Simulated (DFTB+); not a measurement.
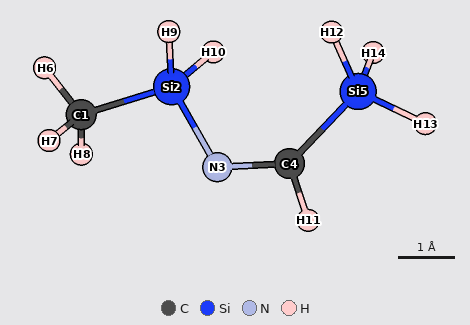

*The input geometry (ball-and-stick view, seen at a tilt; atoms are numbered from 1 in the order of the input).*

Bond lengths as drawn: C–H 1.09 to 1.14 Å, C–N 1.36 Å, C–Si 1.77 to 1.81 Å, H–Si 1.44 to 1.52 Å and N–Si 1.74 Å.

C₂H₉NSi₂: single-point calculation

- system: C₂H₉NSi₂, SMILES C[SiH2]N=C[SiH3]
- method: GFN1-xTB, R-SCC, dispersion built in (DFTB+ 25.1)

The geometry: force field.

### The input (dftb_in.hsd)
```
Geometry = {
  TypeNames = {
    "C" "Si" "N" "H"
  }
  TypesAndCoordinates [Angstrom] = {
    1 -1.892100 1.891000 0.218500
    2 -0.420700 0.911800 0.313400
    3 -0.742900 -0.533000 -0.602800
    1 0.226500 -1.483000 -0.736000
    2 1.911000 -1.740700 -0.123100
    4 -1.828300 2.890200 0.757000
    4 -2.778100 1.412600 0.628600
    4 -2.140400 2.208000 -0.837300
    4 -0.097800 0.548600 1.752400
    4 0.756700 1.600500 -0.256900
    4 -0.186600 -2.355800 -1.315300
    4 1.982500 -1.717900 1.398000
    4 2.407400 -3.010100 -0.584500
    4 2.789900 -0.651500 -0.583200
  }
}

Hamiltonian = xTB {
  Method = "GFN1-xTB"
  Filling = Gaussian {
    Temperature [K] = 6000
  }
}

Options = {
  WriteResultsTag = Yes
}

ParserOptions = {
  ParserVersion = 14
}
```

Run as:
```bash
dftb+ > output.log
```

### The program's output
```
|  DFTB+ development version (commit: a23bfb2)

Reading input file 'dftb_in.hsd'
Parser version: 14

--------------------------------------------------------------------------------

Processed input in HSD format written to 'dftb_pin.hsd'

Starting initialization...
--------------------------------------------------------------------------------
OpenMP threads:              1
Chosen random seed:          1040084791
Current stacksize:           unlimited
Mode:                        Static calculation
Self consistent charges:     Yes
SCC-tolerance:                 0.100000E-04
Max. scc iterations:                    100
Shell resolved Hubbard:      Yes
Spin polarisation:           No
Nr. of up electrons:            15.000000
Nr. of down electrons:          15.000000
Periodic boundaries:         No
Electronic solver:           Relatively robust
Mixer:                       Broyden mixer
Mixing parameter:                  0.200000
Nr. of chrg. vec. in memory:            100
Max. SCC-cycles:                        100
tblite library version:      0.3.0
-> parametrization:          GFN1-xTB
-> repulsion:                Yes
-> dispersion:               Yes
-> halogen bonding:          Yes
-> electrostatics:           Yes
   -> isotropic:             Yes
   -> anisotropic:           No
   -> third-order:           Yes
Electronic temperature:              0.190009E-01 H      0.517041E+00 eV
Initial charges:             Set automatically (system chrg:   0.000E+00)
Included shells:             C:  s, p
                            Si:  s, p, d
                             N:  s, p
                             H:  s, s2
Extra options:
                             Mulliken analysis

--------------------------------------------------------------------------------

***  Geometry step: 0

 iSCC Total electronic   Diff electronic      SCC error
    1   -0.15966626E+02    0.00000000E+00    0.14581950E+01
    2   -0.16093459E+02   -0.15966626E+02    0.94616225E+00
    3   -0.16099665E+02   -0.12683232E+00    0.59701361E+00
    4   -0.16101266E+02   -0.62059922E-02    0.22467896E+00
    5   -0.16103016E+02   -0.16010175E-02    0.19554575E+00
    6   -0.16110169E+02   -0.17501345E-02    0.28509144E-01
    7   -0.16110476E+02   -0.71533550E-02    0.11299298E-01
    8   -0.16110479E+02   -0.30718145E-03    0.40822180E-02
    9   -0.16110468E+02   -0.26235302E-05    0.19040948E-02
   10   -0.16110458E+02    0.10860913E-04    0.19232153E-03
   11   -0.16110461E+02    0.97141530E-05    0.45565395E-03
   12   -0.16110459E+02   -0.27008759E-05    0.25001533E-04
   13   -0.16110459E+02    0.20302981E-05    0.11566320E-04
   14   -0.16110459E+02    0.14483527E-06    0.23913859E-05

Total Energy:                      -15.9444841209 H         -433.8715 eV
Extrapolated to 0K:                -15.9457500644 H         -433.9059 eV
Total Mermin free energy:          -15.9470160078 H         -433.9404 eV
Force related energy:              -15.9470160078 H         -433.9404 eV

--------------------------------------------------------------------------------
--------------------------------------------------------------------------------
SCC                                    +       0.04 ( 79.3%)       0.05 ( 83.3%)
--------------------------------------------------------------------------------
Missing                                +       0.01 ( 20.7%)       0.01 ( 16.7%)
Total                                  =       0.05 (100.0%)       0.07 (100.0%)
--------------------------------------------------------------------------------
```

### File detailed.out
```
Gaussian distribution function

Calculation with static geometry

********************************************************************************
 iSCC Total electronic   Diff electronic      SCC error
   14   -0.16110459E+02    0.14483527E-06    0.23913859E-05
********************************************************************************

 Total charge:     0.00000001

 Atomic gross charges (e)
 Atom           Charge
    1      -0.16921121
    2       0.28950117
    3      -0.31162905
    4       0.10213598
    5       0.24080798
    6       0.04598036
    7       0.06038439
    8       0.05677146
    9      -0.07590587
   10      -0.07014966
   11       0.03585941
   12      -0.07024994
   13      -0.06824561
   14      -0.06604941

Nr. of electrons (up):     29.99999999
Atom populations (up)
 Atom       Population
    1       4.16921121
    2       3.71049883
    3       5.31162905
    4       3.89786402
    5       3.75919202
    6       0.95401964
    7       0.93961561
    8       0.94322854
    9       1.07590587
   10       1.07014966
   11       0.96414059
   12       1.07024994
   13       1.06824561
   14       1.06604941

l-shell populations (up)
 Atom Sh.   l       Population
    1   1   0       1.00950297
    1   2   1       3.15970823
    2   1   0       1.19685505
    2   2   1       1.79177640
    2   3   2       0.72186738
    3   1   0       1.56345884
    3   2   1       3.74817021
    4   1   0       1.09577584
    4   2   1       2.80208819
    5   1   0       1.30419130
    5   2   1       1.91321460
    5   3   2       0.54178612
    6   1   0       0.94484263
    6   2   0       0.00917701
    7   1   0       0.93018394
    7   2   0       0.00943167
    8   1   0       0.93385709
    8   2   0       0.00937145
    9   1   0       1.07846089
    9   2   0      -0.00255502
   10   1   0       1.07257016
   10   2   0      -0.00242050
   11   1   0       0.94049181
   11   2   0       0.02364878
   12   1   0       1.07308050
   12   2   0      -0.00283056
   13   1   0       1.07123724
   13   2   0      -0.00299163
   14   1   0       1.06858994
   14   2   0      -0.00254052

Orbital populations (up)
 Atom Sh.   l   m       Population  Label
    1   1   0   0       1.00950297  s
    1   2   1  -1       1.04445386  p_y
    1   2   1   0       0.99159174  p_z
    1   2   1   1       1.12366263  p_x
    2   1   0   0       1.19685505  s
    2   2   1  -1       0.53667694  p_y
    2   2   1   0       0.61616053  p_z
    2   2   1   1       0.63893893  p_x
    2   3   2  -2       0.16919915  d_xy
    2   3   2  -1       0.12511563  d_yz
    2   3   2   0       0.12281160  d_z2
    2   3   2   1       0.12020963  d_xz
    2   3   2   2       0.18453137  d_x2-y2
    3   1   0   0       1.56345884  s
    3   2   1  -1       1.18217198  p_y
    3   2   1   0       1.16267329  p_z
    3   2   1   1       1.40332495  p_x
    4   1   0   0       1.09577584  s
    4   2   1  -1       0.90659579  p_y
    4   2   1   0       0.88711384  p_z
    4   2   1   1       1.00837856  p_x
    5   1   0   0       1.30419130  s
    5   2   1  -1       0.66070516  p_y
    5   2   1   0       0.64613869  p_z
    5   2   1   1       0.60637075  p_x
    5   3   2  -2       0.16732966  d_xy
    5   3   2  -1       0.08194778  d_yz
    5   3   2   0       0.04931217  d_z2
    5   3   2   1       0.08682772  d_xz
    5   3   2   2       0.15636879  d_x2-y2
    6   1   0   0       0.94484263  s
    6   2   0   0       0.00917701  s2
    7   1   0   0       0.93018394  s
    7   2   0   0       0.00943167  s2
    8   1   0   0       0.93385709  s
    8   2   0   0       0.00937145  s2
    9   1   0   0       1.07846089  s
    9   2   0   0      -0.00255502  s2
   10   1   0   0       1.07257016  s
   10   2   0   0      -0.00242050  s2
   11   1   0   0       0.94049181  s
   11   2   0   0       0.02364878  s2
   12   1   0   0       1.07308050  s
   12   2   0   0      -0.00283056  s2
   13   1   0   0       1.07123724  s
   13   2   0   0      -0.00299163  s2
   14   1   0   0       1.06858994  s
   14   2   0   0      -0.00254052  s2

Fermi level:                        -0.3670412789 H           -9.9877 eV
Band energy:                       -15.8405061299 H         -431.0421 eV
TS:                                  0.0025318869 H            0.0689 eV
Band free energy (E-TS):           -15.8430380168 H         -431.1110 eV
Extrapolated E(0K):                -15.8417720733 H         -431.0766 eV
Input / Output electrons (q):     29.9999999945     29.9999999945

Energy H0:                         -16.1287696337 H         -438.8862 eV
Energy SCC:                          0.0183109003 H            0.4983 eV
Total Electronic energy:           -16.1104587334 H         -438.3879 eV
Repulsive energy:                    0.1712932833 H            4.6611 eV
Halogen correction energy:           0.0000000000 H            0.0000 eV
Total energy:                      -15.9444841209 H         -433.8715 eV
Extrapolated to 0:                 -15.9457500644 H         -433.9059 eV
Total Mermin free energy:          -15.9470160078 H         -433.9404 eV
Force related energy:              -15.9470160078 H         -433.9404 eV

Non-constrained calculation

SCC converged

Dipole moment:   -0.18678285   -0.08508895   -0.20265557 au
Dipole moment:   -0.47475468   -0.21627456   -0.51509913 Debye
```

### File band.out
```
 KPT            1  SPIN            1  KWEIGHT    1.0000000000000000
     1    -19.9654  2.00000
     2    -17.6705  2.00000
     3    -17.1855  2.00000
     4    -16.2550  2.00000
     5    -15.2886  2.00000
     6    -14.2487  2.00000
     7    -14.0062  2.00000
     8    -13.7740  2.00000
     9    -13.2678  2.00000
    10    -13.2337  2.00000
    11    -12.9101  2.00000
    12    -12.6528  2.00000
    13    -12.2150  2.00000
    14    -12.1336  2.00000
    15    -10.7434  1.96127
    16     -9.2320  0.03873
    17     -5.6480  0.00000
    18     -5.2603  0.00000
    19     -4.7622  0.00000
    20     -4.2523  0.00000
    21     -3.7054  0.00000
    22     -3.0513  0.00000
    23     -2.9757  0.00000
    24     -2.2582  0.00000
    25     -1.9949  0.00000
    26     -1.7748  0.00000
    27     -1.6450  0.00000
    28     -1.4466  0.00000
    29     -1.3134  0.00000
    30     -1.2182  0.00000
    31     -1.0178  0.00000
    32     -0.6799  0.00000
    33     -0.4121  0.00000
    34      0.9489  0.00000
    35      1.3072  0.00000
    36      5.7295  0.00000
    37      7.1149  0.00000
    38      7.5108  0.00000
    39      8.3814  0.00000
    40      8.8451  0.00000
    41     10.8254  0.00000
    42     11.6096  0.00000
    43     27.3111  0.00000
    44     31.3842  0.00000
    45     32.7037  0.00000
    46     34.1813  0.00000
    47     36.3444  0.00000
    48     42.8680  0.00000
```

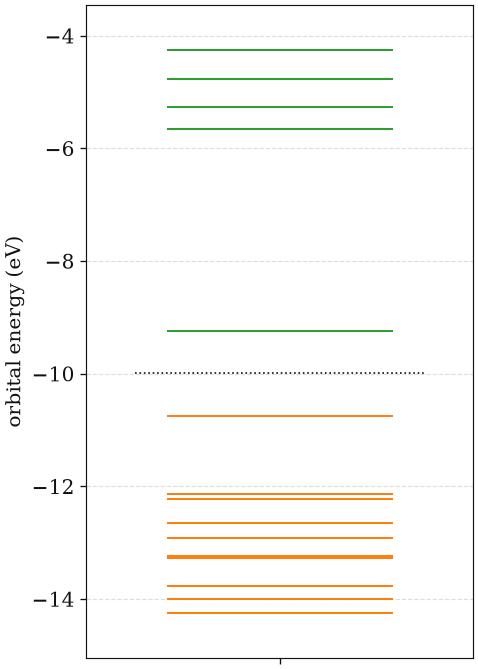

*Orbital energies near the frontier; the dotted line parts filled from empty levels, and levels within 0.02 eV of each other stand side by side.*

Highest filled −10.74 eV, lowest empty −9.23 eV, 1.51 eV apart.

### Summary

- outcome: converged
- Mermin free energy: −15.947016 hartree
- basis functions: 48
- HOMO: −10.74 eV
- LUMO: −9.23 eV
- dipole moment: 0.73 D
- hardware: 1 thread of Intel Xeon @ 2.50GHz (Skylake/Cascade Lake), 32 GiB of memory available, shared host
- peak memory: 0.073 GiB

### Remarks

Settings noted for this run: electronic_temperature. These settings are looser than, or depart from, a standard set-up, so the numbers are not reference values for this system.

The DFTB+ run behind this (14 atoms in its input) took 0.14 s (wall time) on one thread of Intel Xeon Platinum 8259CL (Skylake/Cascade Lake). The machine was shared with other jobs, which can slow a run.
